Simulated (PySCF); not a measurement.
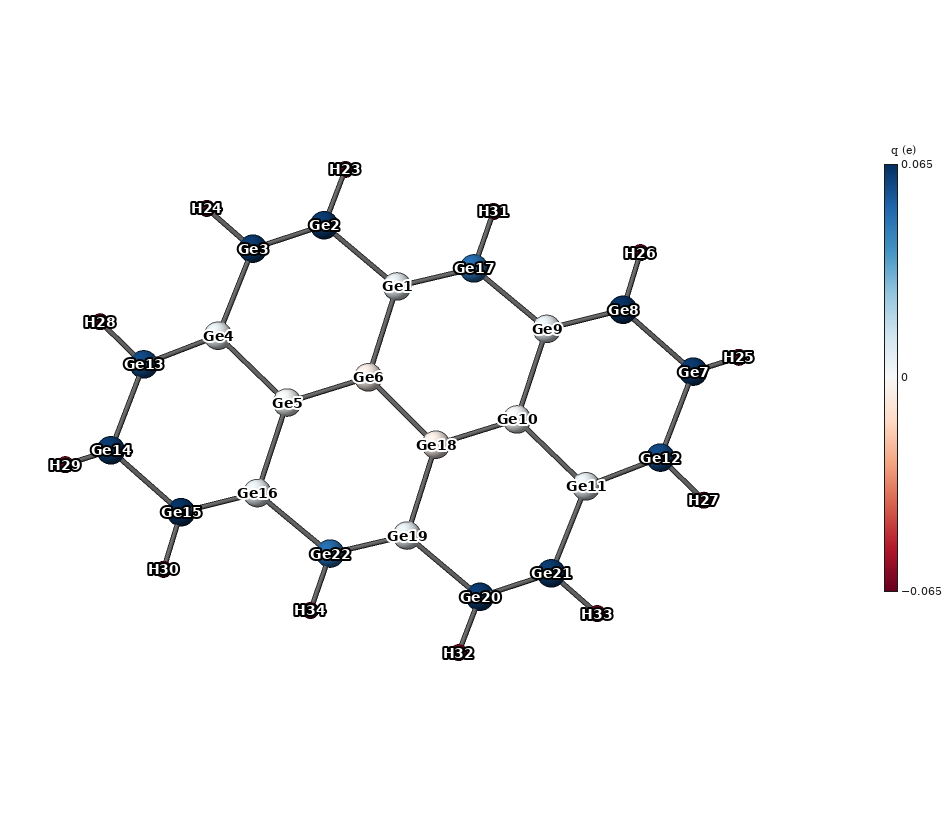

Atoms are coloured by their Hirshfeld charges. The computed structure is the end point of a GFN1-xTB optimisation. No frequency run is at hand to confirm it as a minimum. Properties computed with PBE/def2-SVP, gas phase (PySCF 2.14.0).

Give the Hirshfeld charges atom by atom.

```json
{"atom": "Ge1", "value (e)": "0.01"}
{"atom": "Ge2", "value (e)": "0.06"}
{"atom": "Ge3", "value (e)": "0.06"}
{"atom": "Ge4", "value (e)": "0.00"}
{"atom": "Ge5", "value (e)": "0.00"}
{"atom": "Ge6", "value (e)": "0.00"}
{"atom": "Ge7", "value (e)": "0.06"}
{"atom": "Ge8", "value (e)": "0.06"}
{"atom": "Ge9", "value (e)": "0.00"}
{"atom": "Ge10", "value (e)": "0.00"}
{"atom": "Ge11", "value (e)": "0.00"}
{"atom": "Ge12", "value (e)": "0.06"}
{"atom": "Ge13", "value (e)": "0.06"}
{"atom": "Ge14", "value (e)": "0.06"}
{"atom": "Ge15", "value (e)": "0.06"}
{"atom": "Ge16", "value (e)": "0.00"}
{"atom": "Ge17", "value (e)": "0.05"}
{"atom": "Ge18", "value (e)": "0.00"}
{"atom": "Ge19", "value (e)": "0.01"}
{"atom": "Ge20", "value (e)": "0.06"}
{"atom": "Ge21", "value (e)": "0.06"}
{"atom": "Ge22", "value (e)": "0.05"}
{"atom": "H23", "value (e)": "−0.06"}
{"atom": "H24", "value (e)": "−0.06"}
{"atom": "H25", "value (e)": "−0.06"}
{"atom": "H26", "value (e)": "−0.06"}
{"atom": "H27", "value (e)": "−0.06"}
{"atom": "H28", "value (e)": "−0.06"}
{"atom": "H29", "value (e)": "−0.06"}
{"atom": "H30", "value (e)": "−0.06"}
{"atom": "H31", "value (e)": "−0.06"}
{"atom": "H32", "value (e)": "−0.06"}
{"atom": "H33", "value (e)": "−0.06"}
{"atom": "H34", "value (e)": "−0.06"}
```

The geometry is semi-empirical. Around Ge such bond lengths and angles can be off by a tenth of an ångström or more and by several degrees, and values that hang on the shape move with them.

Cost: the TDDFT PBE/def2-SVP run behind this (34 atoms in its input) needed 2.3 min of wall time on 2 threads of Intel Xeon Platinum 8175M, with a peak memory of 1.6 GiB. The host was shared with other jobs.
